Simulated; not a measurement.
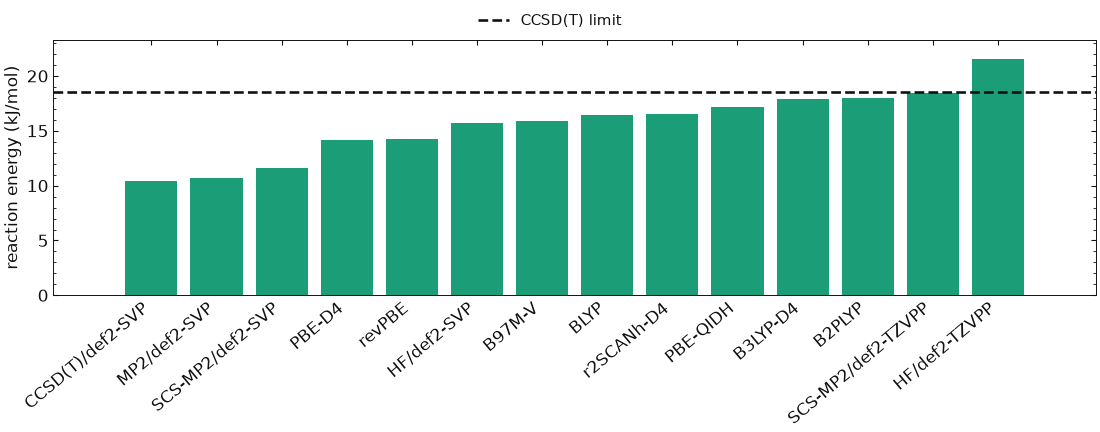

Electronic reaction energy of CH₇ClSi₂ (C[SiH2][SiH2]Cl) + BH₃S₃ (SB(S)S) → CH₈SSi₂ (C[SiH2][SiH2]S) + BH₂S₂Cl (SB(S)Cl) (SMILES in brackets) at several levels (functionals in def2-TZVPP unless a basis is named), isolated molecules at PBE0-D4 triple-zeta geometries, minima by their frequencies, no zero-point or thermal terms. The line is frozen-core CCSD(T) at the basis limit (MP2 extrapolated from triple and quadruple zeta, plus CCSD(T) less MP2 in a smaller set). PBE-QIDH and B2PLYP hold a correlation term that converges slowly with the basis, so part of the distance to the limit is basis error. No dispersion term is added to revPBE, BLYP, PBE-QIDH and B2PLYP. The distance of CCSD(T)/def2-SVP, MP2/def2-SVP, SCS-MP2/def2-SVP, HF/def2-SVP and SCS-MP2/def2-TZVPP to the limit includes basis error.

What range do the values span, the line included?

Answer. From 10.4 kJ/mol (CCSD(T)/def2-SVP) to 21.6 kJ/mol (HF/def2-TZVPP).

Which level comes closest to the line (CCSD(T) limit), and which misses most?

Answer. Closest SCS-MP2/def2-TZVPP (18.4 kJ/mol), against 18.6 kJ/mol; farthest CCSD(T)/def2-SVP (10.4 kJ/mol).

Caveats: one conformer of each flexible molecule.
